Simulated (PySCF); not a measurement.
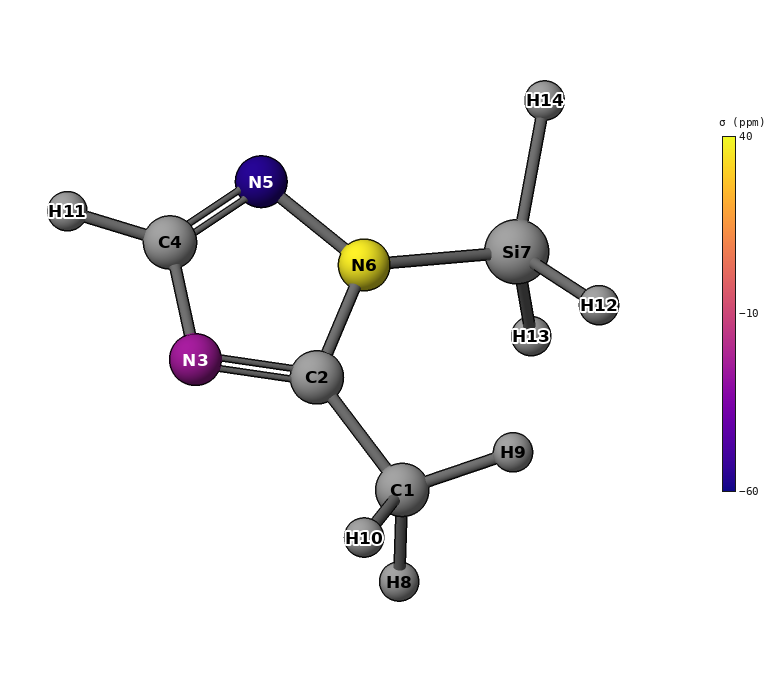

Atoms are coloured by their isotropic NMR shieldings (N only, the others grey). Geometry: a distorted geometry made from a computed GFN2-xTB structure, not a minimum. Level of theory: GIAO PBE0/pcSseg-1 NMR shielding, non-relativistic, gas phase (PySCF 2.14.0).

Give the isotropic NMR shieldings of the N atoms atom by atom.

| atom | σ (ppm) |
| --- | --- |
| N3 | −24.6 |
| N5 | −55.8 |
| N6 | 36.3 |

Timing: the PBE0/pcSseg-1 NMR shielding run behind this (14 atoms in its input) took 23 s of wall time on one thread (processor not recorded).
